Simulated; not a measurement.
The input:

```
crystal:
  lattice:
    - [-0.000594, 3.78686, -0.038541]
    - [3.833111, -0.000594, 0.015084]
    - [1.883459, 1.976938, -8.230232]
  atoms:
    - { symbol: Ge, position: [0.493209, 0.015524, 0.999868] }
    - { symbol: Ge, position: [0.011717, 0.495382, 0.991884] }
    - { symbol: Yb, position: [0.141813, 0.13643, 0.716959] }
    - { symbol: Yb, position: [0.873503, 0.854965, 0.2752] }
    - { symbol: S, position: [0.312632, 0.30173, 0.376478] }
    - { symbol: S, position: [0.680546, 0.689021, 0.62539] }
kpoints:
  mp_grid: { grid: [5, 5, 3], shift: [0.0, 0.0, 0.5] }
magnetization:
  spin_polarized: false
scf:
  occupations: { method: fermi_dirac }
  lower_state_search: "off"
  max_iter: 200
hamiltonian:
  pseudopotentials: { kind: paw }
  xc: pbe
basis:
  ecutwfc: 420
  fft_grid_basis: typed
output:
  forces: true
  stress: true
  eigenvalues: true
  bader: true
  populations: true
  elf: true
  write_potential: true
  volumetric_format: npy
  dos:
    e_range: [-12, 8]
    de: 0.05
    projected: { site_lists: { Ge: [Ge], S: [S], Yb: [Yb] } }
checkpoint:
  read: saved_state
```

What Bader charges does it give?

The Bader charges are Yb +1.53 e, Ge −0.38 e and S −1.15 e. Summed over the cell, Yb gives up most (3.1 e) and S takes most (2.3 e).

The structure was built from a prototype or by substitution, so it need not be a known phase. The atoms aren't at rest in this cell (largest force 2.0 eV/Å), so the relaxed material can differ. Spin-orbit coupling is left out, which matters for Yb.

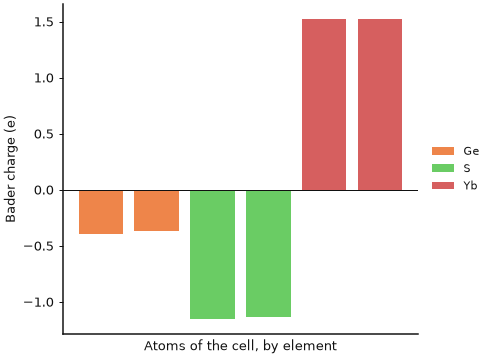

Bader charges of the atoms (positive: electrons lost).

The run behind this (6 atoms in its input) took 38 s of wall time on 2 threads (processor not recorded). The program was a development build.
